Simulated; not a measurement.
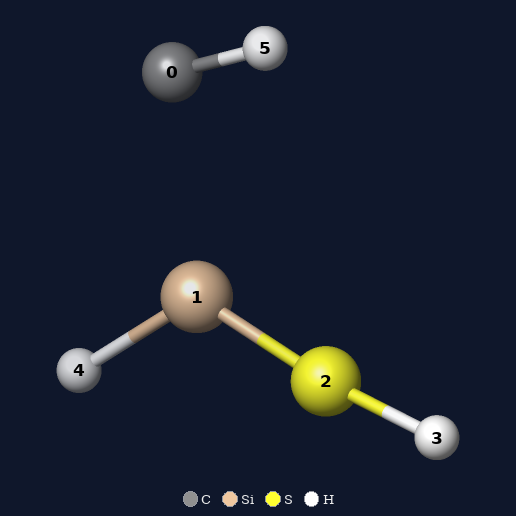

The structure as it stands in the input. Atoms are numbered from 0, in the order of the input.

Input file:

```yaml
crystal:
  periodic: [false, false, false]
  atoms:
    - {symbol: C, position_ang: [1.479884, 0.370303, 1.277593]}
    - {symbol: Si, position_ang: [-0.066438, 0.603517, -0.145129]}
    - {symbol: S, position_ang: [-0.998144, -0.599652, -0.811619]}
    - {symbol: H, position_ang: [-1.692797, -1.669502, -1.283296]}
    - {symbol: H, position_ang: [-0.205903, 2.033909, -0.473772]}
    - {symbol: H, position_ang: [1.366713, -0.682618, 1.323948]}
basis:
  gaussian: {orbitals: def2-SVP}
magnetization: {spin_polarized: true, initial_magnetization: 1}
hamiltonian: {xc: pbe, dispersion: d4}
relax: {f_tol: 0.03, max_steps: 250}
```

It was started with:

```sh
dft run in.yaml --threads 2 --pin off --events-out ev --progress --plain --max-ram 4352MiB
```

What the program printed (its end):

```
mean field -19778.93754898 eV, -726.8625482797 hartree, gradient 2.1e-5 eV, S^2 0.764289; 4 other end points of the search recorded, 0 dependent functions left out
the calculation of the forces begins
reference -19778.93757711 eV, -726.8625493133 hartree; 20, 19 occupied and 45, 46 virtual orbitals, 733 factors
Total energy: -19779.06907993 eV, -726.8673819530 hartree
Atom 0 at     1.211155     0.175468     1.131186 Å, force     0.001219     0.000386     0.003882 eV/Å
Atom 1 at     0.044249     0.308597    -0.076282 Å, force    -0.018059    -0.002612    -0.008366 eV/Å
Atom 2 at    -0.946365    -1.372190    -0.975319 Å, force     0.001731     0.011193     0.001335 eV/Å
Atom 3 at    -1.983213    -0.610394    -1.428920 Å, force     0.004497     0.001004     0.000439 eV/Å
Atom 4 at    -0.432975     1.617428    -0.618577 Å, force     0.000950    -0.009296    -0.001813 eV/Å
Atom 5 at     1.990464    -0.062952     1.855637 Å, force     0.009662    -0.000675     0.004522 eV/Å
Dipole moment:    -0.210978     0.141116    -0.152839 e Å
```

Cost: the calculation behind this (6 atoms in its input) took 32 s of wall time on 2 threads of Intel Xeon Platinum 8259CL. The host was shared, and the program was a development build.
